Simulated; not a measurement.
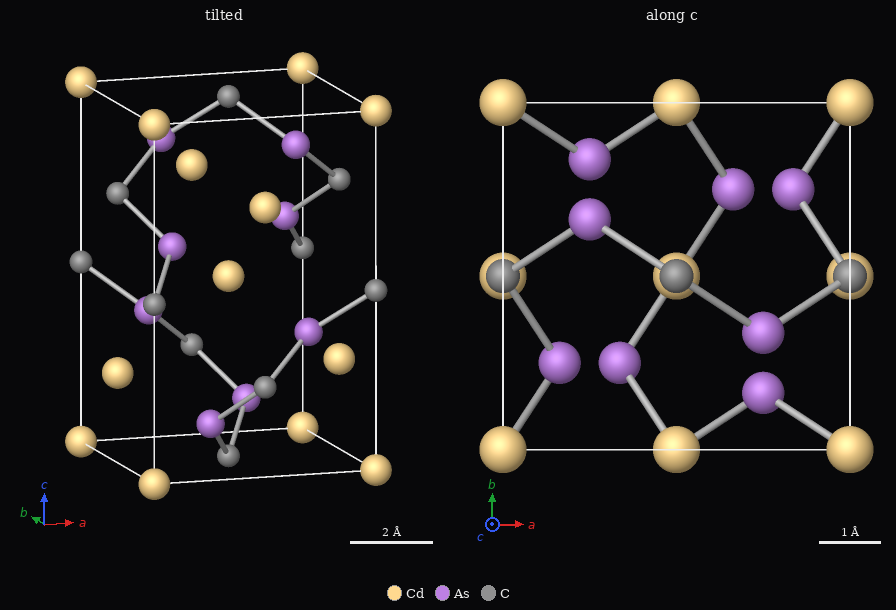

The crystal in a ball-and-stick representation, seen slightly off an axis and along the c axis. The conventional unit cell is drawn as a box.

CdAs$_{2}$C, chalcopyrite, space group I-42d (No. 122), a = 5.736 Å, b = 5.736 Å, c = 9.000 Å, α = 90.00°, β = 90.00°, γ = 90.00°. Origin of the cell: a structure type filled with these elements by a generator (whether the compound takes this form wasn't checked). Earlier steps of the study may have refined or changed the cell and positions. It was run through an electronic-structure code as a DFT input.

This one geometry was computed with an electronic-structure code (DFT, plane waves, PAW) at five levels of theory: HSE06, r2SCAN, PBE0, PBE and PBE with spin-orbit coupling. It was relaxed beforehand with r2SCAN.

Which level gives the highest pressure at this volume, and what does that say about its equilibrium volume?

Highest: PBE (2.2 GPa) and PBE with spin-orbit coupling (2.2 GPa), which points to the largest equilibrium volume. Lowest, with the smallest volume: HSE06 (-1.0 GPa) and PBE0 (-1.2 GPa). Levels within 0.5 GPa of each other can't be told apart.

How does the band gap change with the level of theory?

PBE with spin-orbit coupling: a gap of 0.18 eV, direct; PBE: a gap of 0.20 eV, direct; r2SCAN: a gap of 0.39 eV, direct; HSE06: a gap of 0.69 eV, direct; PBE0: a gap of 1.33 eV, direct.

Collect the results in a table.

| level | cutoff (eV) | k-mesh of the run's cell | gap (eV) | pressure (GPa) |
| --- | --- | --- | --- | --- |
| HSE06 | 420 | 4×4×4 | 0.69 | -1.0 |
| r2SCAN | 500 | 6×6×6 | 0.39 | 0.0 |
| PBE0 | 420 | 4×4×4 | 1.33 | -1.2 |
| PBE | 420 | 6×6×6 | 0.20 | 2.2 |
| PBE with spin-orbit coupling | 420 | 6×6×6 | 0.18 | 2.2 |

Gaps are taken on the k-mesh, the band path or extra points of each run.

Run times: 5 timed runs behind this (inputs of 8 atoms) needed 21 s to 2.3 min of wall time each (median 33 s), on 2 threads of AMD EPYC 7R13 (Zen 3), plus one NVIDIA H100 GPU for 3 of the runs. For example: PBE band structure, 21 s on 2 threads; r2SCAN single point, 21 s on 2 threads; PBE0 single point, 1.9 min on one NVIDIA H100 GPU, with 2 threads; HSE06 single point, 2.3 min on one NVIDIA H100 GPU, with 2 threads. The times give a sense of scale, and aren't a controlled comparison. The hosts were shared, so the times are rough. The program was a development build.
